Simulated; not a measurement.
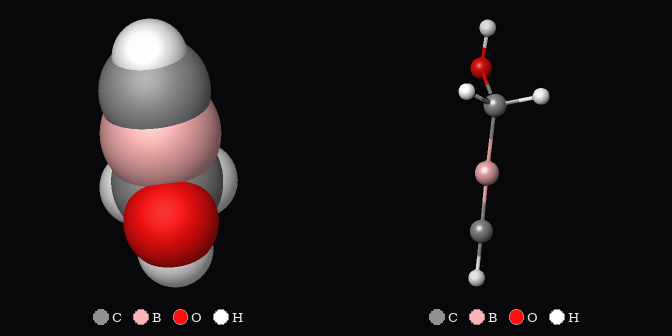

Two views of one molecule.

The species has charge −1 and is a spin singlet. The computed structure is the end point of a PBE0-D4/def2-TZVPD optimisation. No frequency run is at hand to confirm it as a minimum.

Question: Count the atoms of each element.

Answer: C2H4BO(-), 8 atoms: 2 carbon, 4 hydrogen, 1 boron and 1 oxygen.

Question: Give the symmetry (Schoenflies symbol).

Answer: Cs.

Question: How many sets of symmetry-equivalent atoms are there?

Answer: 7: 1 C, 1 B, 1 C, 1 O, 1 H, 1 H, 2 H.

The PBE0-D4/def2-TZVPD run behind this (8 atoms in its input) took 26 s (wall time) on 2 threads of Arm Neoverse V2. The host was shared with other jobs. The program was a development build.
